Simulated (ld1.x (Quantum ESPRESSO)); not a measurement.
**Gadolinium: generating and testing a TM potential**

Do these settings give a usable potential? It is generated, then checked for transferability, scattering, ghosts and hardness.

Method: ld1.x (Quantum ESPRESSO) 7.5, PBE, scalar-relativistic.

### 1 Starting point

The settings as typed:

| Item | Value |
| --- | --- |
| element | gadolinium (Gd, Z = 64) |
| type | norm-conserving Troullier–Martins (Kleinman–Bylander form) |
| frozen core | [Kr] 4d10 5s2 |
| valence charge | 16 |
| reference configuration | 4f7 5p6 5d1 6s2 6p0 |
| partial waves | 6s (bound): rc 2.65 bohr; 5p (bound): rc 1.40 bohr; 5d (bound): rc 2.80 bohr; 4f (bound): rc 1.20 bohr |
| local potential | all-electron potential smoothed inside 1.45 bohr (lloc = -2) |
| core correction | Bessel-smoothed model core inside 1.10 bohr |

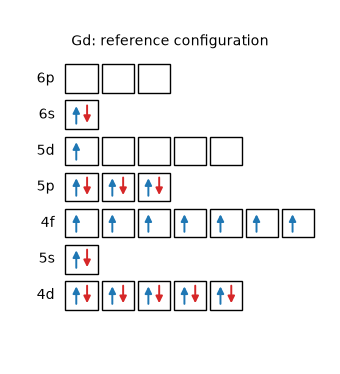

The outer shells as boxes. The arrows follow Hund's rule for the drawing; the calculation itself is spin-unpolarised.

An earlier all-electron run gives the scale for the radii.

All-electron outer shells of the reference configuration (PBE, scalar-relativistic, ld1.x):

| shell | level (eV) | outermost node (bohr) | outermost maximum (bohr) |
| --- | --- | --- | --- |
| 4d | -147.72 | 0.27 | 0.56 |
| 5s | -49.74 | 0.65 | 1.20 |
| 5p | -27.26 | 0.70 | 1.35 |
| 4f | -8.70 | – | 0.56 |
| 6s | -4.13 | 1.60 | 3.37 |
| 5d | -2.53 | 0.79 | 1.95 |
| 6p | -1.33 | 1.93 | 4.55 |

### 2 Generation

Gd.in

```
 &input
   title='Gd', zed=64., rel=1, dft='PBE', iswitch=3,
   config='[Xe] 4f7 5d1 6s2 6p0',
   nld=4, rlderiv=3.05, eminld=-4.0, emaxld=5.0, deld=0.02
 /
 &inputp
   pseudotype=2, tm=.true., lloc=-2, rcloc=1.45,
   nlcc=.true., new_core_ps=.true., rcore=1.10,
   file_pseudopw='Gd.UPF', file_wfcaegen='ae.wfc', file_wfcncgen='nc.wfc', file_beta='beta', file_chi='chi'
 /
4
6S  1  0   2.00   0.00  2.65  2.65  0.0
5P  2  1   6.00   0.00  1.40  1.40  0.0
5D  3  2   1.00   0.00  2.80  2.80  0.0
4F  4  3   7.00   0.00  1.20  1.20  0.0
 &test
   configts(1)='4f7 5p6 5d1 6s2 6p0'
 /
```

Launch:

```bash
$ ld1.x < Gd.in > Gd.out
```

What the program wrote to Gd.out (without the banner and most projector matrices):

```text
     Program LD1 v.7.5
     --------------------------- All-electron run ----------------------------

     Gd
     scalar relativistic calculation

     atomic number is 64.00
     dft =PBE   lsd =0 sic =0 latt =0  beta=0.20 tr2=1.0E-14
     Exchange-correlation= PBE
                           (   1   4   3   4   0   0   0)
     mesh =1263 r(mesh) = 101.10069 a.u. xmin = -7.00 dx = 0.01250
     1 Ry =  13.60569312 eV, c = 137.03599908

     n l     nl                  e(Ry)          e(Ha)          e(eV)
     1 0     1S 1( 2.00)     -3682.6465     -1841.3232    -50104.9578
     2 0     2S 1( 2.00)      -608.0523      -304.0261     -8272.9725
     2 1     2P 1( 6.00)      -541.0631      -270.5315     -7361.5380
     3 0     3S 1( 2.00)      -134.8010       -67.4005     -1834.0609
     3 1     3P 1( 6.00)      -114.0520       -57.0260     -1551.7563
     4 0     4S 1( 2.00)       -27.1531       -13.5766      -369.4372
     4 1     4P 1( 6.00)       -20.3145       -10.1572      -276.3922
     3 2     3D 1(10.00)       -86.6770       -43.3385     -1179.3013
     5 0     5S 1( 2.00)        -3.6558        -1.8279       -49.7402
     5 1     5P 1( 6.00)        -2.0039        -1.0019       -27.2641
     4 2     4D 1(10.00)       -10.8571        -5.4285      -147.7178
     4 3     4F 1( 7.00)        -0.6392        -0.3196        -8.6969
     5 2     5D 1( 1.00)        -0.1862        -0.0931        -2.5327
     6 0     6S 1( 2.00)        -0.3032        -0.1516        -4.1258
     6 1     6P 1( 0.00)        -0.0980        -0.0490        -1.3329

     final scf error:  4.0E-15 reached in  34 iterations

     Etot =  -22542.247590 Ry,  -11271.123795 Ha, -306702.903008 eV

     Ekin =   24207.990307 Ry,   12103.995153 Ha,  329366.487239 eV
     Encl =  -54990.239645 Ry,  -27495.119823 Ha, -748180.325375 eV
     Eh   =    8737.032733 Ry,    4368.516366 Ha,  118873.386168 eV
     Exc  =    -497.030984 Ry,    -248.515492 Ha,   -6762.451039 eV

     normalization and overlap integrals

     s(1S/1S) =  1.000000  <r> =   0.0219  <r2> =    0.0007  r(max) =   0.0140
     s(2S/2S) =  1.000000  <r> =   0.0933  <r2> =    0.0103  r(max) =   0.0794
     s(2P/2P) =  1.000000  <r> =   0.0824  <r2> =    0.0083  r(max) =   0.0642
     s(3S/3S) =  1.000000  <r> =   0.2444  <r2> =    0.0682  r(max) =   0.2239
     s(3P/3P) =  1.000000  <r> =   0.2430  <r2> =    0.0684  r(max) =   0.2212
     s(4S/4S) =  1.000000  <r> =   0.5528  <r2> =    0.3448  r(max) =   0.5174
     s(4P/4P) =  1.000000  <r> =   0.5851  <r2> =    0.3893  r(max) =   0.5372
     s(3D/3D) =  1.000000  <r> =   0.2212  <r2> =    0.0575  r(max) =   0.1811
     s(5S/5S) =  1.000000  <r> =   1.3324  <r2> =    1.9970  r(max) =   1.1956
     s(5P/5P) =  1.000000  <r> =   1.5609  <r2> =    2.7695  r(max) =   1.3547
     s(4D/4D) =  1.000000  <r> =   0.6359  <r2> =    0.4690  r(max) =   0.5577
     s(4F/4F) =  1.000000  <r> =   0.8661  <r2> =    0.9898  r(max) =   0.5647
     s(5D/5D) =  1.000000  <r> =   2.8481  <r2> =   10.0759  r(max) =   1.9467
     s(6S/6S) =  1.000000  <r> =   3.9903  <r2> =   18.1072  r(max) =   3.3741
     s(6P/6P) =  1.000000  <r> =   5.6409  <r2> =   36.7719  r(max) =   4.5545

     ------------------------ End of All-electron run ------------------------

     --------------------- Generating NC pseudopotential ---------------------

      Generating local potential from pseudized AE potential:
      Matching radius rcloc =   1.4500
      Enforcing V''(0)=0 (lloc=-2)

      Local pseudo, rcloc= 1.442 Estimated cut-off energy=    15.09 Ry

      Computing core charge for nlcc:

       r > 1.11 : true rho core
      Core charge pseudized with two Bessel functions
      Integrated core pseudo-charge :  13.72

      Wfc   6S  rcut= 2.628  Using Troullier-Martins method

      Wfc   5P  rcut= 1.407  Using Troullier-Martins method

      Wfc   5D  rcut= 2.832  Using Troullier-Martins method

      Wfc   4F  rcut= 1.211  Using Troullier-Martins method

     ------------------- End of pseudopotential generation -------------------

     [... the all-electron block is printed once more ...]


     Computing logarithmic derivative in   3.03401
     Computing logarithmic derivative in   3.03401
     Computing the partial wave expansion
     R is outside the sphere for l=    0 j= 0.00
     R is outside the sphere for l=    1 j= 0.00
     R is outside the sphere for l=    2 j= 0.00
     R is outside the sphere for l=    3 j= 0.00

     ---------------------- Testing the pseudopotential ----------------------

     Gd
     scalar relativistic calculation

     atomic number is 64.00   valence charge is 16.00
     dft =PBE   lsd =0 sic =0 latt =0  beta=0.20 tr2=1.0E-14
     mesh =1263 r(mesh) = 101.10069 xmin = -7.00 dx = 0.01250

     n l     nl             e AE (Ry)        e PS (Ry)    De AE-PS (Ry)
     4 3     4F   1( 7.00)       -0.63921       -0.63920       -0.00001
     2 1     5P   1( 6.00)       -2.00387       -2.00389        0.00002
     3 2     5D   1( 1.00)       -0.18615       -0.18615        0.00000
     1 0     6S   1( 2.00)       -0.30324       -0.30324       -0.00000
     3 1     6P   1( 0.00)       -0.09796       -0.09881        0.00085

     eps = 2.4E-15  iter =  6

     Etot =  -22542.247590 Ry,  -11271.123795 Ha, -306702.903008 eV
     Etotps =  -200.506782 Ry,    -100.253391 Ha,   -2728.033742 eV

     Ekin =     230.771597 Ry,     115.385798 Ha,    3139.807526 eV
     Encl =    -389.128652 Ry,    -194.564326 Ha,   -5294.365020 eV
     Ehrt =     155.873153 Ry,      77.936577 Ha,    2120.762287 eV
     Ecxc =     -58.975565 Ry,     -29.487783 Ha,    -802.403442 eV
     (Ecc =     -30.499268 Ry,     -15.249634 Ha,    -414.963684 eV)
     Epseu=    -139.047315 Ry,     -69.523657 Ha,   -1891.835093 eV

     ---------------------- End of pseudopotential test ----------------------
```

It took 4.5 s on 1 thread, shared host. This counts the later configuration tests of the new file too.

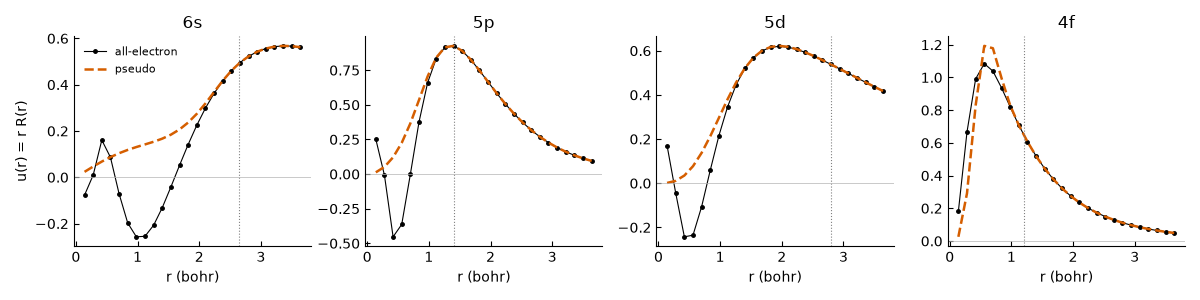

All-electron and pseudo partial waves (6s, 5p, 5d, 4f), with the matching radii dotted. The curves join 26 sampled radii, too few to resolve the innermost nodes.

(Continued in part 2 of 2.)
